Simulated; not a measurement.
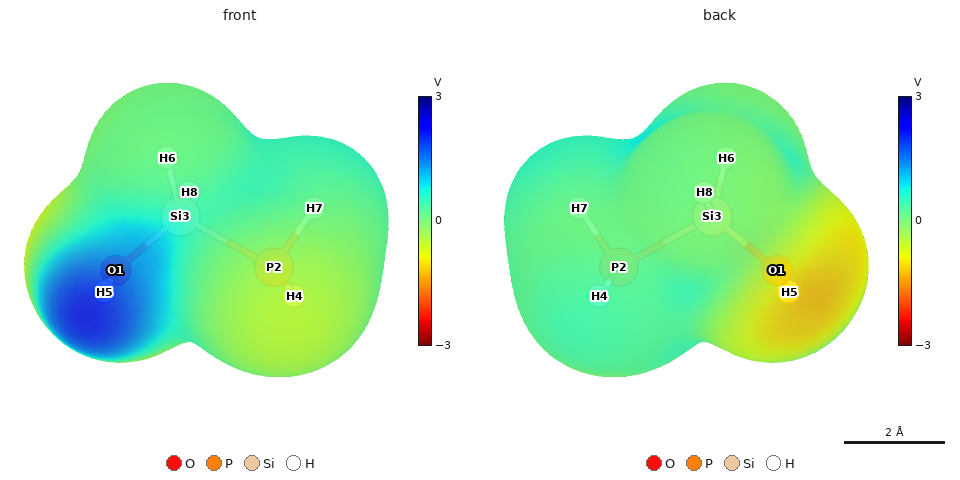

The picture shows: H5OPSi. The electrostatic potential painted on the density surface at 0.001 e/bohr³, seen from the front and from behind; the colour scale runs from red (negative) to blue (positive).

Geometry: BLYP-D3(BJ)/def2-SVP.

Method: isolated molecule in a Gaussian basis; Kohn-Sham density functional theory, functional PBE0.

The calculation's input:

```
crystal:
  periodic: [false, false, false]
  atoms:
    - symbol: O
      position_ang: [0.454638, -1.455699, -1.229056]
    - symbol: P
      position_ang: [1.358280, 0.916688, 0.879674]
    - symbol: Si
      position_ang: [-0.207436, -0.111237, -0.455927]
    - symbol: H
      position_ang: [1.931158, 1.673698, -0.203011]
    - symbol: H
      position_ang: [0.856802, -2.121121, -0.640826]
    - symbol: H
      position_ang: [-1.348263, -0.472898, 0.459093]
    - symbol: H
      position_ang: [0.436534, 1.964520, 1.242558]
    - symbol: H
      position_ang: [-0.716222, 0.753769, -1.563894]
basis:
  gaussian:
    orbitals: def2-TZVPD
output: {forces: true, orbitals: {seedname: orbitals}}
hamiltonian:
  xc: pbe0
```

Run with:

```sh
dft run input.yaml --threads 1 --pin off --max-ram 2610MiB --events-out events.jsonl --progress --plain --runs-dir runs
```

**Describe the electrostatic potential map.**

The most negative region (about −1.1 V, or −25 kcal/mol for a unit charge) lies over O1, the most positive (about +2.0 V, or +46 kcal/mol for a unit charge) over H5. O1 is a likely acceptor of a hydrogen bond.

**How polar is the molecule by this calculation?**

Its dipole moment is 0.70 D.

Time and hardware: the run behind this (8 atoms in its input) took 7.5 s (wall time) on one thread of Arm Neoverse V1. The host was shared, so the time is rough. The program was a development build.
